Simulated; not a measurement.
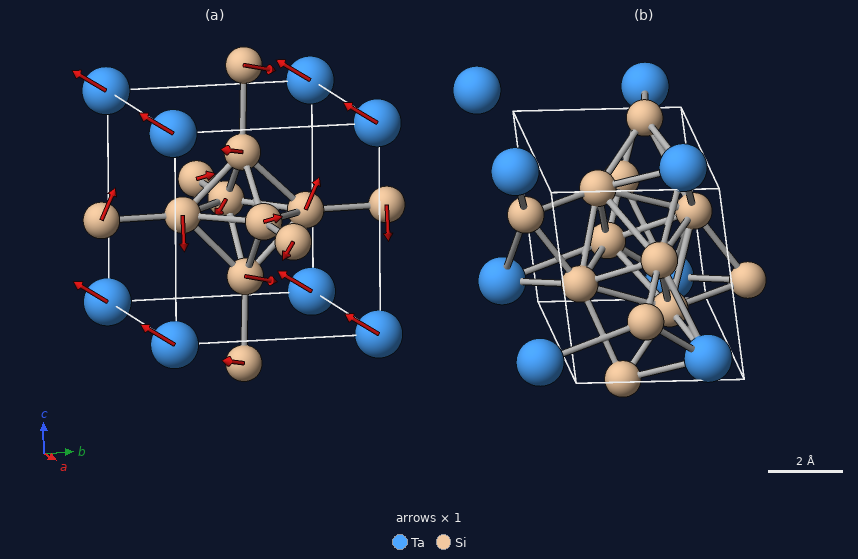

The structure of solid TaSi₆ (a generated structure, set up in P1) (coarse preliminary run) before (left) and after (right) a relaxation, at one scale. The red arrows give the displacements (the part carried along by the change of the cell is left out), at their true length.

A ball-and-stick model of the cell of the calculation, seen slightly off an axis.

These are results of DFT PBE, scalar-relativistic, plane waves, PAW, not measurements. (plane-wave cutoff 420 eV; k-point mesh 4 × 4 × 4; occupations gaussian; smearing width 0.2 eV; no spin polarisation; cell and atoms relaxed; force threshold 0.025 eV/Å; at most 60 steps)

Question: Describe what moved and what it gained.

Answer: The run was cut off at its time limit before the relaxation converged, so the last structure is only a point on the way. The energy falls by 1452 meV per atom in 15 geometry steps. Largest force component: 2.1 eV/Å at the start, 1.3 eV/Å at the end. The pressure goes from −1.08 to 0.62 GPa. The largest move relative to the cell is that of the Ta atom, 1.16 Å along [0 −3 2]. Largest moves by element: Ta 1.16 Å, Si 1.09 Å. Cell: a 5.735 → 5.290 Å (−7.7 %), b 5.889 → 5.123 Å (−13.0 %), c 5.835 → 5.213 Å (−10.7 %), α 91.4° → 95.3°, β 91.2° → 116.3°, γ 91.5° → 104.0°. Volume −39.2 %. Some distances before and after: Si–Si 4.353 → 2.356 Å, Si–Si 4.420 → 2.505 Å, Si–Ta 4.368 → 2.551 Å, Si–Si 4.552 → 2.829 Å. New near contacts form: Si–Ta (4.14 → 2.59 Å), Si–Ta (4.16 → 2.59 Å), Si–Ta (4.18 → 2.58 Å), Si–Ta (4.19 → 2.75 Å). Among the angles between lasting bonds that change: Si–Si–Si 135.7° → 56.4°, Si–Si–Si 131.4° → 81.7°, Si–Si–Si 136.9° → 88.4°. The space group stays P1 (No. 1).

The PBE cell relaxation behind this (7 atoms in its input) was stopped at its time limit after 5 min of wall time on one thread of Arm Neoverse V2, with a peak memory of 0.45 GiB. The command was `dft run input.yaml --threads 1 --pin off --max-ram 2048MiB --backend cpu --events-out ev --progress --plain --runs-dir out`. The host was shared with other jobs. The program was a development build.
